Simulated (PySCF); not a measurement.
**CdAt (doublet): density, localisation and related maps**

```xyz
2

Cd    0.0000    0.0000   -1.8257
At    0.0000    0.0000    0.9903
```

Core potentials replace the inner electrons of Cd and At.

Computed with PBE0/def2-SVP, non-relativistic Hamiltonian with scalar-relativistic core potentials where named, at a bond length of 2.816 Å (PySCF).

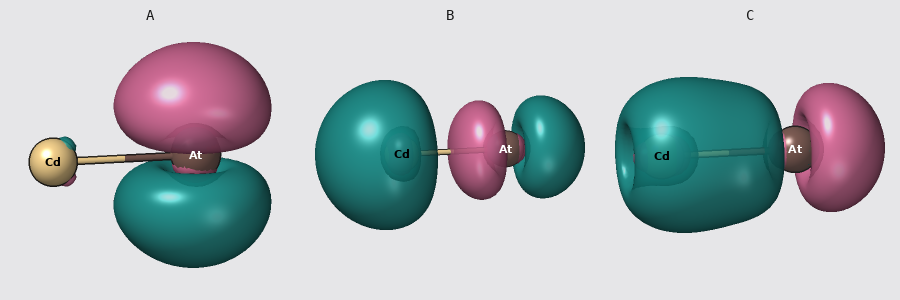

Figure 1. Three frontier β-spin orbitals, each drawn at the value that holds 80 % of its norm (teal and pink are the two phases), in no order; of a degenerate pair one member is drawn.

Name the orbitals and rank them from lowest to highest energy.

Orbital C: σ, occupied in this spin, −8.45 eV; shared between the atoms (Cd 45 %, At 55 %).
Orbital A: π, occupied in this spin, −6.80 eV; mainly on At (95 %).
Orbital B: σ, empty in this spin, −3.80 eV; shared between the atoms (Cd 65 %, At 35 %).

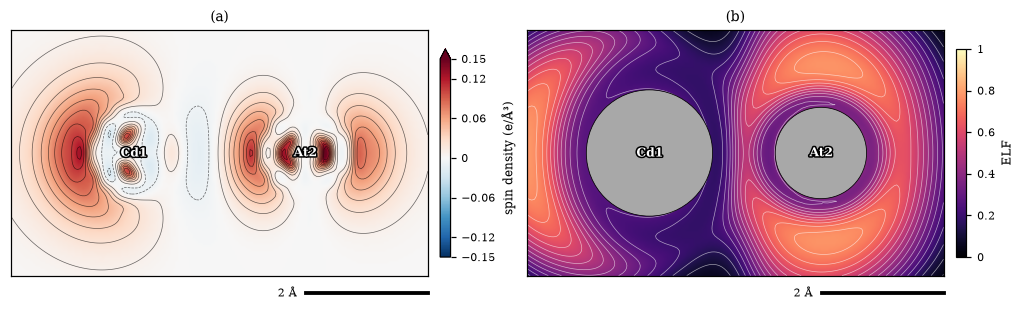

Figure 2. (a) spin density (α minus β); (b) electron localisation function on a plane that holds the molecular axis. Grey discs cover the atomic cores in the ELF map.

What does the map show?

- The plane passes through Cd and At nuclei.
- Cd–At (2.82 Å): the ELF peaks at about 0.50 in the valence shell of At, 1.2 Å from its nucleus, and is about 0.40 at the midpoint.
- The unpaired spin (1 electron) lies mostly on Cd1 (about 0.7) and At2 (about 0.3), in electrons by Hirshfeld's partition.

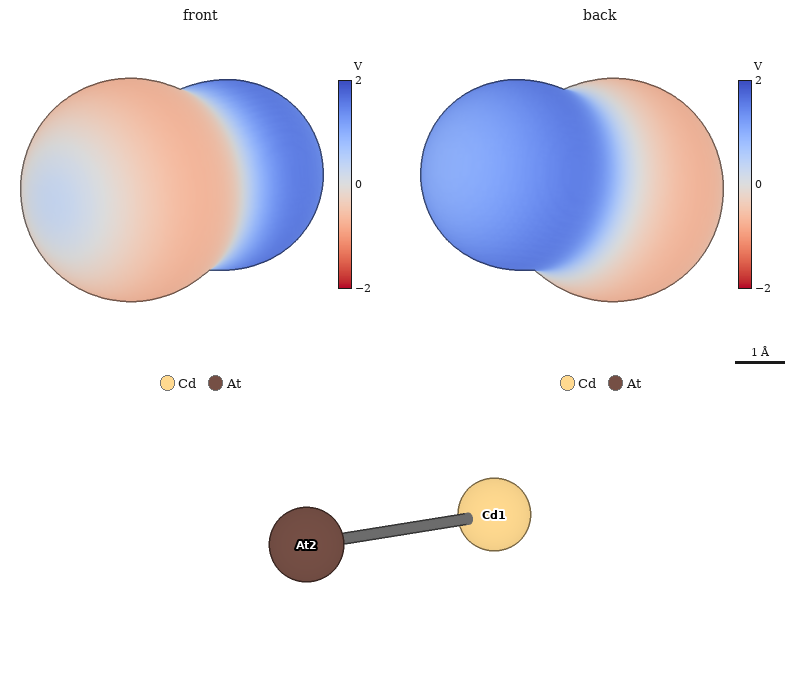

Figure 3. The electrostatic potential painted on the density surface at 0.002 e/bohr³, seen from the front and from behind; red is negative and blue positive. The bare structure is drawn below in the same view.

Where is the surface potential most negative and most positive?

The most negative region (about −0.6 V) lies over At2, the most positive (about +1.5 V) over Cd1.
